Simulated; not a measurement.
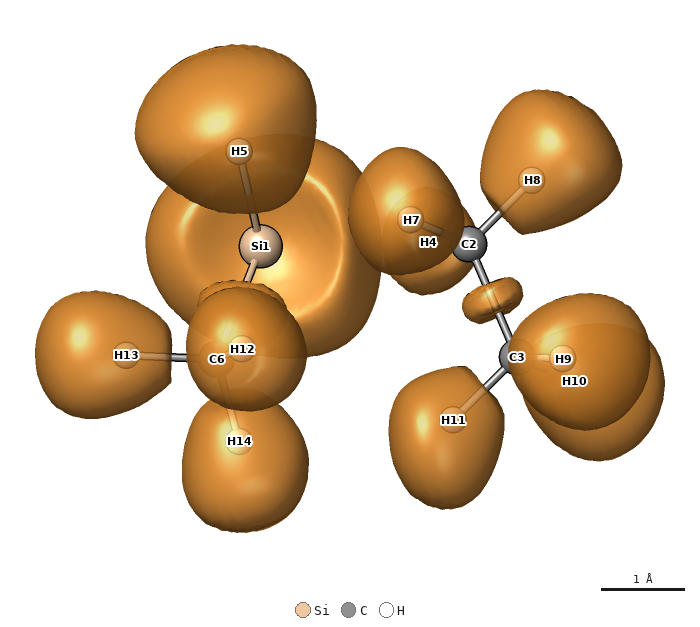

Figure. CH$_{4}$Si···C$_{2}$H$_{6}$. Isosurface of the electron localisation function at 0.85 (orange), seen at a tilt. Core shells and regions of very low density are left out.

The product side of a reaction path; geometry: PBE0-D4/def2-TZVP.

Computed with an electronic-structure code, RKS PBE0-D4/def2-TZVPP.

Input

```
crystal:
  periodic: [false, false, false]
  atoms:
    - {symbol: Si, position_ang: [-0.557335, 1.999353, 0.267213]}
    - {symbol: C, position_ang: [1.307735, -0.251754, 0.312330]}
    - {symbol: C, position_ang: [1.096970, -1.255410, -0.801075]}
    - {symbol: H, position_ang: [1.099454, 0.780712, -0.061621]}
    - {symbol: H, position_ang: [-0.429830, 1.793440, 1.775275]}
    - {symbol: C, position_ang: [-1.925042, 0.704291, 0.012604]}
    - {symbol: H, position_ang: [0.685147, -0.454823, 1.183197]}
    - {symbol: H, position_ang: [2.346944, -0.202502, 0.644851]}
    - {symbol: H, position_ang: [1.362651, -2.261827, -0.469334]}
    - {symbol: H, position_ang: [1.710962, -1.019497, -1.672499]}
    - {symbol: H, position_ang: [0.054125, -1.279790, -1.123627]}
    - {symbol: H, position_ang: [-1.816861, -0.218051, 0.587073]}
    - {symbol: H, position_ang: [-2.836322, 1.198105, 0.384325]}
    - {symbol: H, position_ang: [-2.098499, 0.467753, -1.038810]}
basis:
  gaussian: {orbitals: def2-TZVPP}
hamiltonian: {xc: pbe0, dispersion: d4}
output: {orbitals: {seedname: orbitals}}
```

Command:

```sh
dft run in.yaml --threads 4 --pin off --events-out ev --progress --plain --max-ram 9574MiB
```

### What do the ELF domains correspond to?

The ELF exceeds this value in one region between bonded C–C atoms (shared pairs), one region between bonded C–Si atoms (shared pairs), ten regions around hydrogen nuclei and one lobe on Si, pointing away from the bonds (lone pairs). Profiles from the grid: Si1···H4 (2.08 Å): the ELF climbs to about 1 towards the hydrogen, whose own shell it is. C–C (1.51 Å): the ELF peaks at about 0.95 between the atoms (a covalent bond).

The PBE0-D4/def2-TZVPP run behind this (14 atoms in its input) needed 2.3 s on 4 threads of Arm Neoverse V2. The host was shared, and the program was a development build.
